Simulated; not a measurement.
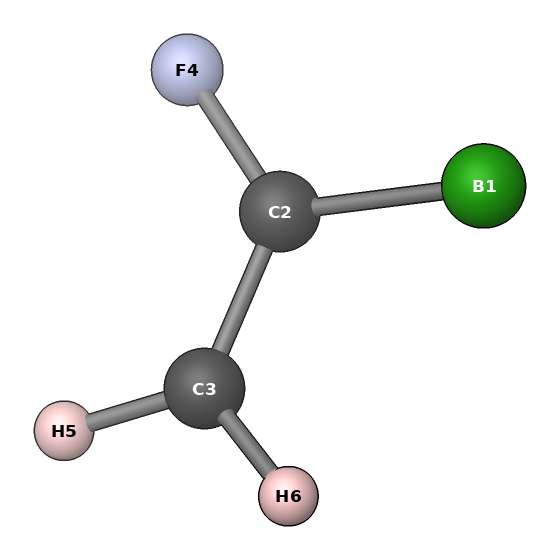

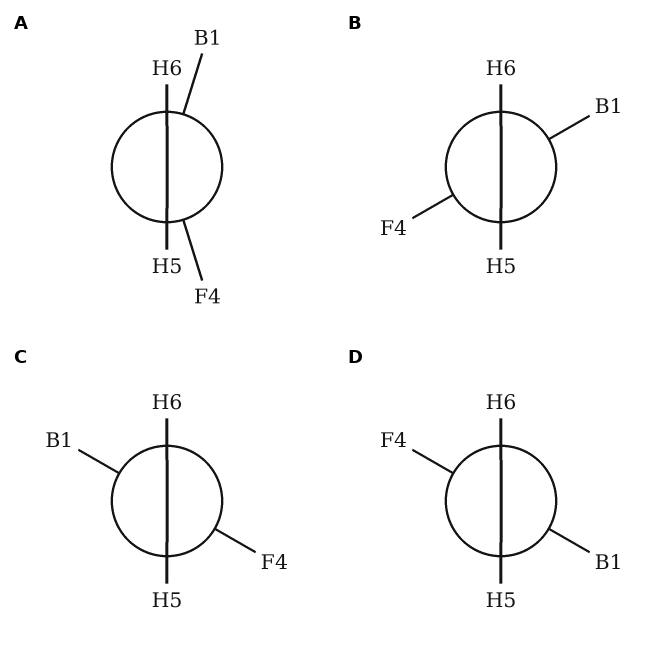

Distant atoms are faded towards the background colour. Bonds that would overlap in a projection are set slightly apart. Computed geometry: PBE0-D4/def2-TZVP optimisation. No frequency run is at hand to confirm it as a minimum.

> Which Newman projection shows the view along C3–C2, with C3 in front?

A. The torsion angle H5–C3–C2–F4 is 0°, synperiplanar (eclipsed).

Run time: the PBE0-D4/def2-TZVP run behind this (6 atoms in its input) took 34 s of wall time on 2 threads of Intel Xeon Platinum 8259CL. The host was shared with other jobs. The program was a development build.
